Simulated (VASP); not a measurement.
# Band edges against the vacuum: InAs(110), part 3 of 3

Where do the bulk band edges lie against the vacuum outside InAs(110)?

VASP 6.6.1; r2SCAN; plane waves and PAW (In, As).

So far, gap on the k-mesh (eV): step 3 (band edges of the bulk) 0.0390.

## (5) Potential and states of the slab (continued)

The electronic bands at the labelled points (eV, zero at the valence-band top; v1 is the highest filled band, c1 the lowest empty one):

```csv
point,v4,v3,v2,v1,c1,c2,c3,c4
Γ,-0.24,-0.19,-0.08,0.00,0.63,1.38,1.86,1.98
X,-1.43,-1.18,-1.00,-0.85,1.33,1.39,2.25,2.26
S,-1.13,-1.02,-0.75,-0.71,1.23,1.69,1.72,2.61
Y,-0.88,-0.86,-0.75,-0.74,1.32,1.42,1.63,1.77
Γ,-0.24,-0.19,-0.08,0.00,0.63,1.38,1.86,1.98
S,-1.13,-1.02,-0.75,-0.71,1.23,1.69,1.72,2.61
```

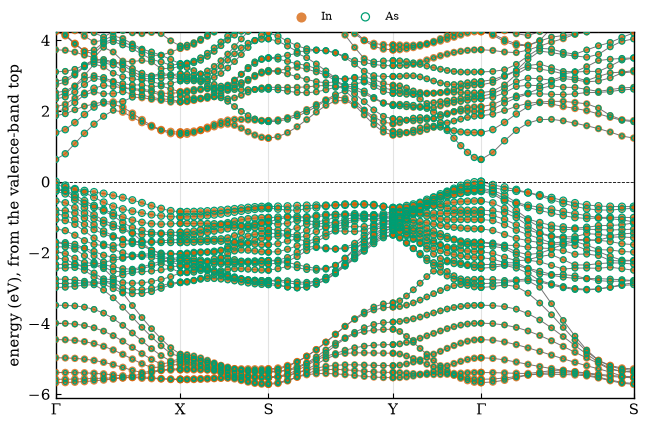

Electronic bands along the path; dots are coloured as in the legend, and their area grows with the weight.

The planar average of the electrostatic potential oscillates, so the rows of the table below give means over windows of 2.22 Å about each position, cut where the curve ends. Its maxima inside the range that stand out by 2 % of the span (Å: eV): 8.9: -1.76, 11.2: 1.09, 13.4: 0.551, 15.6: 0.746, 17.8: 0.746, 19.9: 0.551, 22.1: 1.09, 24.5: -1.76. Its minima: 8.1: -4.41, 10.0: -5.97, 12.3: -5.58, 14.5: -5.64, 16.7: -5.61, 18.9: -5.64, 21.0: -5.58, 23.3: -5.97, 25.2: -4.41.

Zero at the Fermi level. Planar average of the electrostatic potential against height; means over each step:

```csv
height (Å),planar average of the electrostatic potential (eV)
1.11,4.96
3.33,4.96
5.55,4.79
7.77,-1.46
9.99,-3.52
12.21,-2.64
14.43,-2.76
16.65,-2.71
18.87,-2.75
21.09,-2.65
23.31,-3.47
25.53,-1.58
27.75,4.76
29.97,4.96
32.19,4.96
```

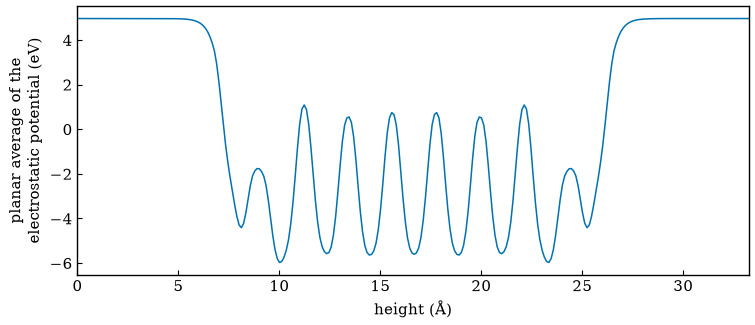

Planar average of the electrostatic potential against height.

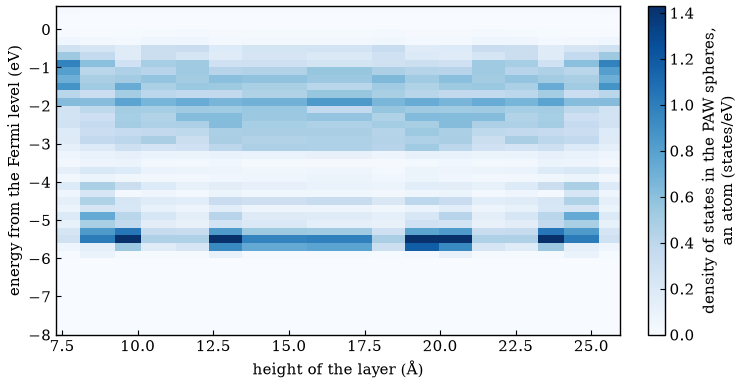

Density of states in the PAW spheres, an atom over height of the layer and energy from the Fermi level.

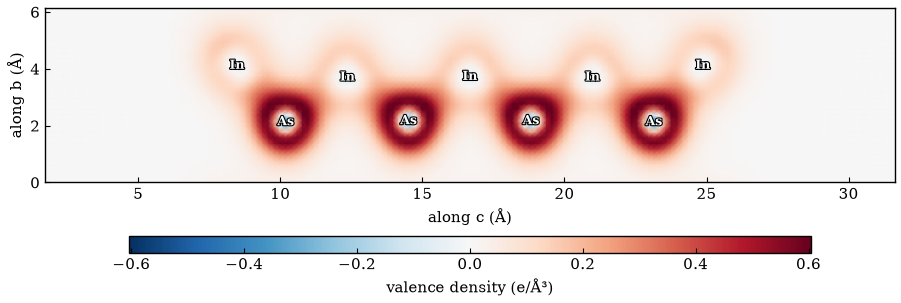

Valence density in the cb plane at fractional x = 0.000, with atoms of In and As within 0.2 Å of it. It is the smooth field of the valence electrons, not physical close to the nuclei. The map starts off the cell's origin, so that atoms lie inside it. The far vacuum is left out of the map.

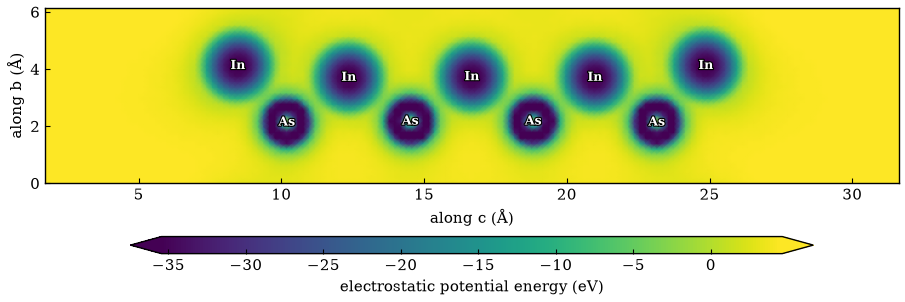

Electrostatic potential energy in the cb plane at fractional x = 0.000, with atoms of In and As within 0.2 Å of it. With pseudopotentials it is smooth inside the atoms' cores, unlike the true potential. The map starts off the cell's origin, so that atoms lie inside it. The far vacuum is left out of the map.

The map of layer states is cut here 0.5 eV above the Fermi level, so it leaves out the states above that.

The vacuum level lies 5.10 eV above the highest filled level at the upper face; both faces agree, as the slab has next to no dipole.

The program found no field-free point at its default tolerance, but its printed level agrees with the flat part of the planar average.

## (6) Lining up bulk and slab

This step: band edges against the vacuum, r2SCAN; plane waves and PAW (VASP 6.6.1).

No new run; the numbers come from the runs before.

This step gave:

```
ionisation energy       : 5.088 eV
offset spread           : 0.006500 eV
bulk gap                : 0.03900 eV
slab gap                : 0.6262 eV
electron affinity       : 5.049 eV
buckling                : 0.7547 Å
tilt                    : 30.42 degree
surface energy, relaxed : 0.5810 J/m²
```

The averaged core potentials of the four middle atoms lie -3.221 eV from those of the bulk run. The bulk valence top (2.699 eV), moved by that offset, is taken from the upper vacuum level (4.566 eV).

## (7) Results

| Quantity | Value |
| --- | --- |
| ionisation energy | 5.09 eV |
| electron affinity | 5.05 eV |
| buckling | 0.755 Å |
| surface energy, relaxed | 0.581 J/m² |

In words: The bulk valence-band top lies 5.09 eV below the vacuum of InAs(110), and the conduction-band bottom 5.05 eV. The top layer buckles by 0.75 Å, a tilt of 30°, with As outermost, as the anion takes the dangling-bond electrons and the cation flattens towards sp². The surface costs 0.58 J/m². The bulk gap is nearly closed at this level, so the band order at the edges, and the affinity with it, are doubtful. The offsets of the four middle atoms spread by 0.01 eV; a shift common to all four would not show in it. One thickness was run. Semilocal band edges put the valence top too high and the gap too small. Spin-orbit coupling, left out here, would raise the valence top further. A relaxation stopped short of its threshold, at a residual force of 0.05 eV/Å, so the energy of that state, where it is used, is an upper bound.

Measured cost of this study's runs, whether or not they are used above (VASP, r2SCAN, InAs), all on 4 MPI ranks of Intel Xeon Platinum 8488C (Sapphire Rapids), shared host:

| run | atoms | k-mesh | cutoff | wall time |
| --- | --- | --- | --- | --- |
| cell relaxation | 2 | 5×5×5 | 350 eV | 40 s |
| SCF | 2 | 12×12×12 | 320 eV | 19 s |
| SCF and bands | 18 | 6×4×1 | 320 eV | 16 min |

[Lines on the potential files, build, host, timing and source positions are cut from VASP's logs without a mark.]

[Logs are printed without paths, hosts, clocks, repeated set-up lines and the standing remarks that a program may print on its own settings, such as how far it seeks lower states.]

[Hosts, paths, dates, database ids (printed as entryN), source tags and the programs' standing remarks are cut or masked in the printed files.]

[Runs that stopped without an error message from VASP are left out.]

[In band tables of VASP the shares of atoms and orbitals are scaled to a sum of 1 inside the atoms' spheres.]
